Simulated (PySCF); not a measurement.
**C2H8B2FN: core binding energies at several levels of theory**

How much do the core binding energies of C2H8B2FN (`C[C@@H](BN)BF`) depend on the level of theory, and what does each level cost?

The runs use PySCF 2.14.0, with density-fitted response routines of our own; the level of theory stands in each step. All values are computed, except where a source is named. Atoms count from 0, in the outputs and in this text.

## (1) Starting geometry

14 atoms, charge 0, multiplicity 1; geometry from: GFN2-xTB. The atoms were then displaced at random by about 0.01 Å, so the start is not that level's minimum.

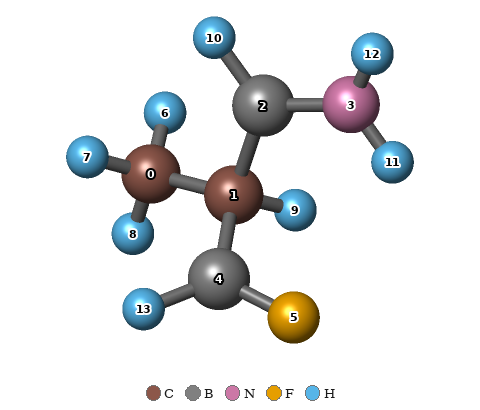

The starting geometry (carbon brown, boron grey, nitrogen pink, fluorine amber, hydrogen blue), atoms numbered.

## (2) Optimising the geometry at PBE0-D3(BJ)/def2-SVP

The job: settings as JSON, then the geometry in Å.

```
{"job": {"xc": "PBE0", "basis": "def2-SVP", "d3": "d3bj", "grid": 1, "shake": 0.01, "kind": "geom"}, "charge": 0, "multiplicity": 1}
C     -1.294540     1.239010    -0.170630
C     -0.329350     0.108340    -0.385920
B      0.997030     0.271310     0.486860
N      2.136910    -0.525490     0.213610
B     -0.889380    -1.316500    -0.069910
F     -0.253790    -2.367480    -0.542680
H     -0.833880     2.220100    -0.385930
H     -1.653880     1.285360     0.847180
H     -2.180970     1.163010    -0.809120
H      0.007750     0.125280    -1.417070
H      1.080110     1.057080     1.369410
H      2.087350    -1.248750    -0.478270
H      2.949930    -0.484700     0.703300
H     -1.830440    -1.541650     0.631420
```

Run with:

```bash
$ OMP_NUM_THREADS=1 python probes_run.py task.json out
```

The driver reads the jobs from task.json and runs them one after another.

Log:

```text
step   0  E = -284.88707654  max force = 0.076070
step   1  E = -284.89377724  max force = 0.020682
step   2  E = -284.89431883  max force = 0.004172
step   3  E = -284.89421908  max force = 0.006622
step   4  E = -284.89444252  max force = 0.002161
step   5  E = -284.89448255  max force = 0.001029
step   6  E = -284.89452030  max force = 0.001735
step   7  E = -284.89456477  max force = 0.000970
step   8  E = -284.89459207  max force = 0.000357
step   9  E = -284.89459744  max force = 0.000227
optimisation converged
```

Run time: 51 s. Hardware: 1 thread of Arm Neoverse V2, shared host; peak memory 0.52 GiB.

The steps of the relaxation: (the energy doesn't fall at every step)

```tsv
step	energy from step 0 (eV)	largest force component (eV/Å)
0	0.0000	3.9117
1	-0.1823	1.0635
2	-0.1971	0.2145
3	-0.1944	0.3405
4	-0.2004	0.1111
5	-0.2015	0.0529
6	-0.2026	0.0892
7	-0.2038	0.0499
8	-0.2045	0.0184
9	-0.2047	0.0117
```

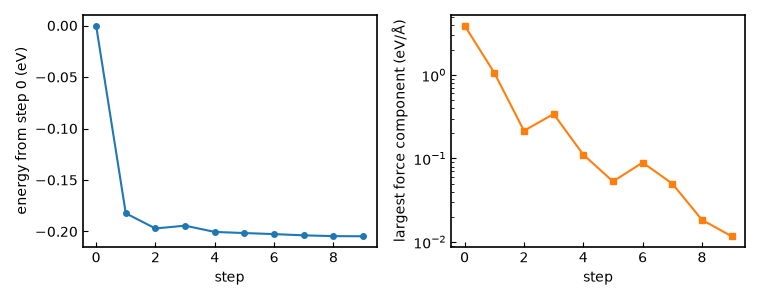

Energy and force, step by step.

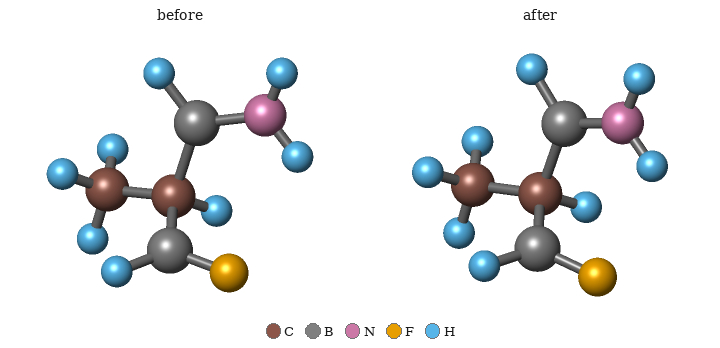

The geometry before (left) and after (right).

Distances of close pairs at the start and the end, largest changes first:

```tsv
bond	before (Å)	after (Å)	change (Å)
N3–H12	0.950	1.011	+0.061
B2–H10	1.185	1.213	+0.029
B2–N3	1.417	1.392	-0.025
C0–C1	1.502	1.527	+0.025
C1–H9	1.085	1.108	+0.023
B4–F5	1.316	1.338	+0.022
C0–H7	1.080	1.101	+0.021
B4–H13	1.195	1.214	+0.019
```

The final coordinates are the input of the step that follows.

```tsv
at the end point	value
point group (found at 0.08 Å tolerance)	C1
rotational constants (GHz, main isotopes)	3.888, 3.101, 1.846
dipole moment (D)	1.48
```

## (3) X-ray photoelectron lines: SCAN, X2C

The job: settings as JSON, then the geometry in Å.

```
{"job": {"kind": "xps"}, "charge": 0, "multiplicity": 1}
C     -1.253101     1.353570    -0.209964
C     -0.298097     0.188241    -0.457170
B      1.016992     0.233390     0.452777
N      1.966415    -0.784614     0.417598
B     -0.857488    -1.224560    -0.173386
F     -0.296836    -2.282210    -0.771799
H     -0.755551     2.326610    -0.343110
H     -1.644746     1.331329     0.819136
H     -2.121327     1.330017    -0.887137
H      0.098193     0.189039    -1.491784
H      1.209040     1.163243     1.207865
H      1.875826    -1.609645    -0.164758
H      2.812480    -0.762859     0.970368
H     -1.743239    -1.473218     0.618401
```

Level: delta-SCF UKS SCAN, pcX-2 on the ionised atom, pcseg-1 elsewhere, spin-free X2C.

Log:

```text
ground state, core basis on atom 0 (C), 155 functions
  cycle   1  E = -285.32618263  |g| = 6.59e-01
  cycle   2  E = -285.22954046  |g| = 9.51e-01
  cycle   3  E = -285.42160574  |g| = 1.03e-01
  cycle   4  E = -285.42332805  |g| = 4.94e-02
  cycle   5  E = -285.42384358  |g| = 8.19e-03
  cycle   6  E = -285.42385941  |g| = 2.43e-03
  cycle   7  E = -285.42386180  |g| = 6.89e-04
  cycle   8  E = -285.42386078  |g| = 2.81e-04
  E(ground) = -285.42881849 Eh
hole in C 1s of atom 0
  cycle   1  E = -274.19049848  |g| = 1.50e+00
  cycle   2  E = -273.63707770  |g| = 1.74e+00
  cycle   3  E = -274.70578045  |g| = 3.30e-01
  cycle   4  E = -274.73443835  |g| = 1.87e-01
  cycle   5  E = -274.74742637  |g| = 5.54e-02
  cycle   6  E = -274.74858838  |g| = 1.20e-02
  cycle   7  E = -274.74865796  |g| = 5.59e-03
  cycle   8  E = -274.74867719  |g| = 1.86e-03
  cycle   9  E = -274.74867997  |g| = 8.65e-04
  cycle  10  E = -274.74868005  |g| = 4.86e-04
  E(ion) = -274.75294027 Eh   <S^2> = 0.7684   hole on atom = 1.000   binding energy = 290.505 eV
ground state, core basis on atom 1 (C), 155 functions
  cycle   1  E = -285.42340535  |g| = 5.94e-02
  cycle   2  E = -285.42334825  |g| = 2.57e-02
  cycle   3  E = -285.42340793  |g| = 2.06e-02
  cycle   4  E = -285.42350956  |g| = 1.75e-03
  cycle   5  E = -285.42351193  |g| = 4.55e-04
  E(ground) = -285.42948362 Eh
hole in C 1s of atom 1
  cycle   1  E = -274.20799293  |g| = 1.52e+00
  cycle   2  E = -273.45647086  |g| = 1.88e+00
  cycle   3  E = -274.70201211  |g| = 4.25e-01
  cycle   4  E = -274.73616216  |g| = 3.14e-01
  cycle   5  E = -274.77599774  |g| = 5.26e-02
  cycle   6  E = -274.77703027  |g| = 8.81e-03
  cycle   7  E = -274.77706496  |g| = 5.18e-03
  cycle   8  E = -274.77708177  |g| = 1.61e-03
  cycle   9  E = -274.77708325  |g| = 7.29e-04
  cycle  10  E = -274.77708321  |g| = 3.52e-04
  E(ion) = -274.78183466 Eh   <S^2> = 0.7670   hole on atom = 1.000   binding energy = 289.737 eV
ground state, core basis on atom 2 (B), 155 functions
  cycle   1  E = -285.41842266  |g| = 5.05e-02
  cycle   2  E = -285.41827152  |g| = 3.48e-02
  cycle   3  E = -285.41848560  |g| = 2.11e-02
  cycle   4  E = -285.41859472  |g| = 6.31e-03
  cycle   5  E = -285.41860407  |g| = 6.36e-04
  cycle   6  E = -285.41860457  |g| = 1.89e-04
  E(ground) = -285.42479886 Eh
hole in B 1s of atom 2
  cycle   1  E = -277.81579151  |g| = 1.17e+00
  cycle   2  E = -275.96494527  |g| = 1.93e+00
  cycle   3  E = -278.05055572  |g| = 5.73e-01
  cycle   4  E = -278.17159574  |g| = 3.45e-01
  cycle   5  E = -278.21381523  |g| = 1.57e-01
  cycle   6  E = -278.22501233  |g| = 5.15e-02
  cycle   7  E = -278.22613959  |g| = 2.25e-02
  cycle   8  E = -278.22640138  |g| = 8.06e-03
  cycle   9  E = -278.22650273  |g| = 5.91e-03
  cycle  10  E = -278.22656554  |g| = 3.93e-03
  cycle  11  E = -278.22661261  |g| = 1.99e-03
  cycle  12  E = -278.22662289  |g| = 8.16e-04
  cycle  13  E = -278.22662305  |g| = 2.53e-04
  E(ion) = -278.23332239 Eh   <S^2> = 0.8185   hole on atom = 1.000   binding energy = 195.690 eV
ground state, core basis on atom 3 (N), 155 functions
  cycle   1  E = -285.43697093  |g| = 7.21e-02
  cycle   2  E = -285.43696863  |g| = 1.01e-02
  cycle   3  E = -285.43695936  |g| = 1.16e-02
  cycle   4  E = -285.43699809  |g| = 7.73e-04
  cycle   5  E = -285.43699909  |g| = 2.49e-04
  E(ground) = -285.44024725 Eh
hole in N 1s of atom 3
  cycle   1  E = -269.84350235  |g| = 1.86e+00
  cycle   2  E = -269.34802062  |g| = 1.97e+00
  cycle   3  E = -270.49651354  |g| = 3.53e-01
  cycle   4  E = -270.52742111  |g| = 1.61e-01
  cycle   5  E = -270.54062277  |g| = 3.56e-02
  cycle   6  E = -270.54120815  |g| = 7.41e-03
  cycle   7  E = -270.54121761  |g| = 6.02e-03
  cycle   8  E = -270.54123095  |g| = 1.16e-03
  cycle   9  E = -270.54123131  |g| = 5.69e-04
  cycle  10  E = -270.54123214  |g| = 1.85e-04
  E(ion) = -270.54362171 Eh   <S^2> = 0.7636   hole on atom = 1.000   binding energy = 405.358 eV
ground state, core basis on atom 4 (B), 155 functions
  cycle   1  E = -285.41958015  |g| = 5.26e-02
  cycle   2  E = -285.41948804  |g| = 3.86e-02
  cycle   3  E = -285.41971818  |g| = 2.17e-02
  cycle   4  E = -285.41979252  |g| = 6.46e-03
  cycle   5  E = -285.41980232  |g| = 7.62e-04
  cycle   6  E = -285.41980181  |g| = 2.18e-04
  E(ground) = -285.42699907 Eh
hole in B 1s of atom 4
  cycle   1  E = -277.77188761  |g| = 1.16e+00
  cycle   2  E = -275.76792547  |g| = 1.95e+00
  cycle   3  E = -277.89528924  |g| = 7.20e-01
  cycle   4  E = -278.14279970  |g| = 2.33e-01
  cycle   5  E = -278.15471591  |g| = 1.77e-01
  cycle   6  E = -278.17069697  |g| = 5.96e-02
  cycle   7  E = -278.17251024  |g| = 3.03e-02
  cycle   8  E = -278.17289756  |g| = 1.13e-02
  cycle   9  E = -278.17299978  |g| = 6.39e-03
  cycle  10  E = -278.17304239  |g| = 3.62e-03
  cycle  11  E = -278.17306367  |g| = 1.90e-03
  cycle  12  E = -278.17307106  |g| = 6.79e-04
  cycle  13  E = -278.17307225  |g| = 2.36e-04
  E(ion) = -278.18159674 Eh   <S^2> = 0.8301   hole on atom = 1.000   binding energy = 197.157 eV
ground state, core basis on atom 5 (F), 155 functions
  cycle   1  E = -285.46740694  |g| = 1.25e-01
  cycle   2  E = -285.46648265  |g| = 9.99e-02
  cycle   3  E = -285.46719629  |g| = 6.68e-02
  cycle   4  E = -285.46777650  |g| = 3.34e-03
  cycle   5  E = -285.46778089  |g| = 7.21e-04
  cycle   6  E = -285.46778139  |g| = 2.66e-04
  E(ground) = -285.47563552 Eh
hole in F 1s of atom 5
  cycle   1  E = -259.11246165  |g| = 2.58e+00
  cycle   2  E = -259.00791774  |g| = 2.13e+00
  cycle   3  E = -259.93108915  |g| = 3.84e-01
  cycle   4  E = -259.92808923  |g| = 3.41e-01
  cycle   5  E = -259.99990275  |g| = 4.53e-02
  cycle   6  E = -260.00065268  |g| = 3.16e-02
  cycle   7  E = -260.00111547  |g| = 6.32e-03
  cycle   8  E = -260.00113332  |g| = 2.82e-03
  cycle   9  E = -260.00113753  |g| = 6.28e-04
  cycle  10  E = -260.00113721  |g| = 1.66e-04
  E(ion) = -260.01582489 Eh   <S^2> = 0.7564   hole on atom = 1.000   binding energy = 692.797 eV
```

Wall time 47 s (1 thread of Arm Neoverse V2, shared host); peak memory 0.57 GiB.

The holes in one table. −ε is the ground-state orbital energy:

```tsv
hole	stands for	environment	ΔSCF (eV)	−ε (eV)	⟨S²⟩
C1s on C0	C0	methyl carbon	290.51	273.3	0.768
C1s on C1	C1	sp3 CH bonded to 2 B	289.74	272.8	0.767
B1s on B2	B2	boron bonded to C, N, H	195.69	180.0	0.818
N1s on N3	N3	nitrogen bonded to B, 2 H	405.36	386.2	0.764
B1s on B4	B4	boron bonded to C, F, H	197.16	181.2	0.830
F1s on F5	F5	fluorine bonded to B	692.80	666.7	0.756
```

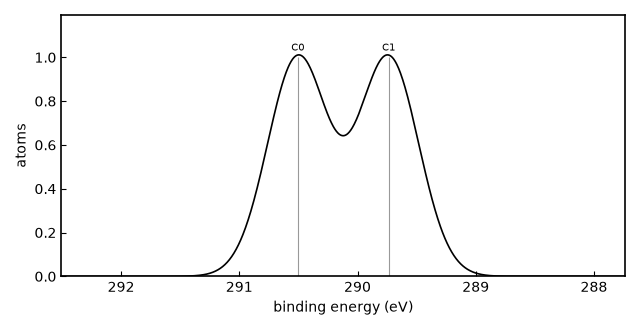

The C1s photoelectron lines, weighted by the number of atoms. Lines are broadened to a width of 0.60 eV (Gaussian).

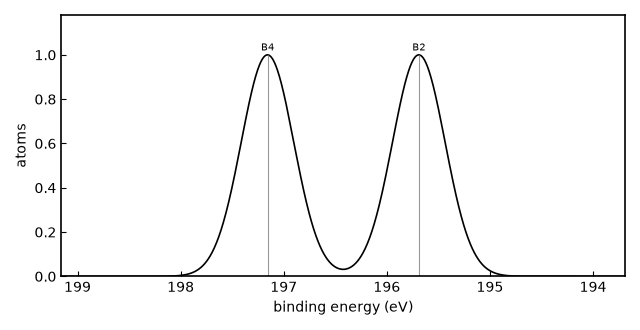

The B1s photoelectron lines, weighted by the number of atoms. Lines are broadened to a width of 0.60 eV (Gaussian).

## (4) Core holes by ΔSCF: B3LYP, X2C

Same as in step 3 but for these lines:

```diff
@@ -1,2 +1,2 @@
-{"job": {"kind": "xps"}, "charge": 0, "multiplicity": 1}
+{"job": {"kind": "xps", "xc": "B3LYP"}, "charge": 0, "multiplicity": 1}
 C     -1.253101     1.353570    -0.209964
```

Method: delta-SCF UKS B3LYP, pcX-2 on the ionised atom, pcseg-1 elsewhere, spin-free X2C.

Log:

```text
ground state, core basis on atom 0 (C), 155 functions
  cycle   1  E = -285.48464037  |g| = 5.85e-01
  cycle   2  E = -285.43395813  |g| = 7.93e-01
  cycle   3  E = -285.55915236  |g| = 7.18e-02
  cycle   4  E = -285.55994509  |g| = 3.74e-02
  cycle   5  E = -285.56025134  |g| = 5.28e-03
  cycle   6  E = -285.56025832  |g| = 1.47e-03
  cycle   7  E = -285.56025815  |g| = 3.73e-04
  E(ground) = -285.56055783 Eh
hole in C 1s of atom 0
  cycle   1  E = -274.32998300  |g| = 1.51e+00
  cycle   2  E = -273.90191518  |g| = 1.67e+00
  cycle   3  E = -274.85341734  |g| = 2.60e-01
  cycle   4  E = -274.87629291  |g| = 1.03e-01
  cycle   5  E = -274.88006518  |g| = 3.13e-02
  cycle   6  E = -274.88046319  |g| = 6.01e-03
  cycle   7  E = -274.88048361  |g| = 2.22e-03
  cycle   8  E = -274.88048771  |g| = 1.08e-03
  cycle   9  E = -274.88048814  |g| = 5.28e-04
  cycle  10  E = -274.88048828  |g| = 2.39e-04
  E(ion) = -274.88079663 Eh   <S^2> = 0.7600   hole on atom = 1.000   binding energy = 290.611 eV
ground state, core basis on atom 1 (C), 155 functions
  cycle   1  E = -285.55980028  |g| = 4.14e-02
  cycle   2  E = -285.55978682  |g| = 1.31e-02
  cycle   3  E = -285.55977785  |g| = 1.45e-02
  cycle   4  E = -285.55982672  |g| = 1.81e-03
  cycle   5  E = -285.55982731  |g| = 1.73e-04
  E(ground) = -285.56041887 Eh
hole in C 1s of atom 1
  cycle   1  E = -274.34910168  |g| = 1.52e+00
  cycle   2  E = -273.77316177  |g| = 1.79e+00
  cycle   3  E = -274.86744522  |g| = 3.28e-01
  cycle   4  E = -274.89342556  |g| = 2.13e-01
  cycle   5  E = -274.91089190  |g| = 3.19e-02
  cycle   6  E = -274.91130536  |g| = 5.69e-03
  cycle   7  E = -274.91132014  |g| = 2.70e-03
  cycle   8  E = -274.91132377  |g| = 1.15e-03
  cycle   9  E = -274.91132412  |g| = 4.86e-04
  E(ion) = -274.91190554 Eh   <S^2> = 0.7590   hole on atom = 1.000   binding energy = 289.761 eV
ground state, core basis on atom 2 (B), 155 functions
  cycle   1  E = -285.55677871  |g| = 3.33e-02
  cycle   2  E = -285.55678446  |g| = 1.21e-02
  cycle   3  E = -285.55679726  |g| = 9.70e-03
  cycle   4  E = -285.55682041  |g| = 1.55e-03
  cycle   5  E = -285.55681978  |g| = 2.97e-04
  E(ground) = -285.55703707 Eh
hole in B 1s of atom 2
  cycle   1  E = -277.93947944  |g| = 1.17e+00
  cycle   2  E = -276.70041932  |g| = 1.77e+00
  cycle   3  E = -278.26817045  |g| = 3.96e-01
  cycle   4  E = -278.33600084  |g| = 2.15e-01
  cycle   5  E = -278.35053883  |g| = 9.74e-02
  cycle   6  E = -278.35445472  |g| = 2.79e-02
  cycle   7  E = -278.35481095  |g| = 9.11e-03
  cycle   8  E = -278.35485543  |g| = 3.35e-03
  cycle   9  E = -278.35487543  |g| = 2.23e-03
  cycle  10  E = -278.35488767  |g| = 1.07e-03
  cycle  11  E = -278.35489139  |g| = 3.11e-04
  E(ion) = -278.35511629 Eh   <S^2> = 0.7695   hole on atom = 1.000   binding energy = 195.974 eV
ground state, core basis on atom 3 (N), 155 functions
  cycle   1  E = -285.57200583  |g| = 5.35e-02
  cycle   2  E = -285.57194409  |g| = 2.47e-02
  cycle   3  E = -285.57194784  |g| = 2.44e-02
  cycle   4  E = -285.57206695  |g| = 1.97e-03
  cycle   5  E = -285.57206903  |g| = 1.94e-04
  E(ground) = -285.57232866 Eh
hole in N 1s of atom 3
  cycle   1  E = -269.98858409  |g| = 1.87e+00
  cycle   2  E = -269.62680810  |g| = 1.91e+00
  cycle   3  E = -270.65385320  |g| = 2.68e-01
  cycle   4  E = -270.67410940  |g| = 8.89e-02
  cycle   5  E = -270.67786864  |g| = 2.10e-02
  cycle   6  E = -270.67807828  |g| = 2.25e-03
  cycle   7  E = -270.67808184  |g| = 1.05e-03
  cycle   8  E = -270.67808220  |g| = 4.95e-04
  E(ion) = -270.67830206 Eh   <S^2> = 0.7581   hole on atom = 1.000   binding energy = 405.287 eV
ground state, core basis on atom 4 (B), 155 functions
  cycle   1  E = -285.55864796  |g| = 3.54e-02
  cycle   2  E = -285.55864486  |g| = 1.93e-02
  cycle   3  E = -285.55868580  |g| = 1.42e-02
  cycle   4  E = -285.55872292  |g| = 2.88e-03
  cycle   5  E = -285.55872488  |g| = 2.92e-04
  E(ground) = -285.55907689 Eh
hole in B 1s of atom 4
  cycle   1  E = -277.89609911  |g| = 1.16e+00
  cycle   2  E = -276.04225971  |g| = 1.88e+00
  cycle   3  E = -278.03522861  |g| = 7.16e-01
  cycle   4  E = -278.26924693  |g| = 2.22e-01
  cycle   5  E = -278.29008449  |g| = 1.30e-01
  cycle   6  E = -278.29758709  |g| = 4.11e-02
  cycle   7  E = -278.29848288  |g| = 1.73e-02
  cycle   8  E = -278.29862212  |g| = 6.31e-03
  cycle   9  E = -278.29865157  |g| = 2.67e-03
  cycle  10  E = -278.29866444  |g| = 1.31e-03
  cycle  11  E = -278.29867066  |g| = 5.10e-04
  cycle  12  E = -278.29867118  |g| = 1.70e-04
  E(ion) = -278.29898664 Eh   <S^2> = 0.7749   hole on atom = 1.000   binding energy = 197.557 eV
ground state, core basis on atom 5 (F), 155 functions
  cycle   1  E = -285.61043671  |g| = 8.47e-02
  cycle   2  E = -285.61022238  |g| = 5.36e-02
  cycle   3  E = -285.61040966  |g| = 3.91e-02
  cycle   4  E = -285.61061486  |g| = 2.88e-03
  cycle   5  E = -285.61061811  |g| = 4.45e-04
  E(ground) = -285.61074605 Eh
hole in F 1s of atom 5
  cycle   1  E = -259.26552050  |g| = 2.60e+00
  cycle   2  E = -259.31065223  |g| = 2.07e+00
  cycle   3  E = -260.13333726  |g| = 2.84e-01
  cycle   4  E = -260.13973544  |g| = 1.96e-01
  cycle   5  E = -260.16147609  |g| = 1.97e-02
  cycle   6  E = -260.16158092  |g| = 1.38e-02
  cycle   7  E = -260.16166354  |g| = 1.36e-03
  cycle   8  E = -260.16166461  |g| = 5.96e-04
  cycle   9  E = -260.16166461  |g| = 1.49e-04
  E(ion) = -260.16176695 Eh   <S^2> = 0.7543   hole on atom = 1.000   binding energy = 692.502 eV
```

It took 49 s on 1 thread of Arm Neoverse V2, shared host; peak memory 0.68 GiB.

The holes in one table. −ε is the ground-state orbital energy:

```tsv
hole	stands for	environment	ΔSCF (eV)	−ε (eV)	⟨S²⟩
C1s on C0	C0	methyl carbon	290.61	276.7	0.760
C1s on C1	C1	sp3 CH bonded to 2 B	289.76	276.1	0.759
B1s on B2	B2	boron bonded to C, N, H	195.97	183.6	0.769
N1s on N3	N3	nitrogen bonded to B, 2 H	405.29	389.9	0.758
B1s on B4	B4	boron bonded to C, F, H	197.56	184.8	0.775
F1s on F5	F5	fluorine bonded to B	692.50	672.2	0.754
```

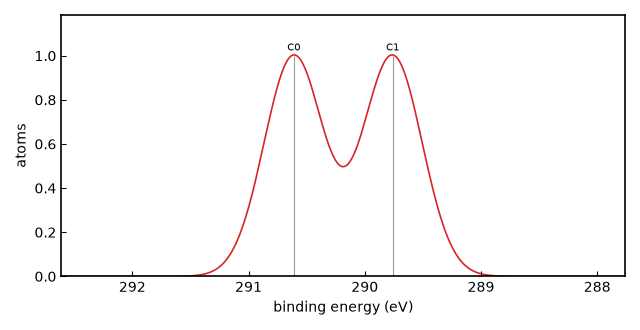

The C1s photoelectron lines, weighted by the number of atoms. Lines are broadened to a width of 0.60 eV (Gaussian).

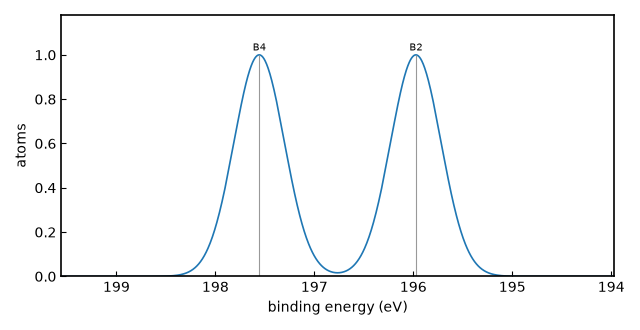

The B1s photoelectron lines, weighted by the number of atoms. Lines are broadened to a width of 0.60 eV (Gaussian).

[end of part 1 of 4]
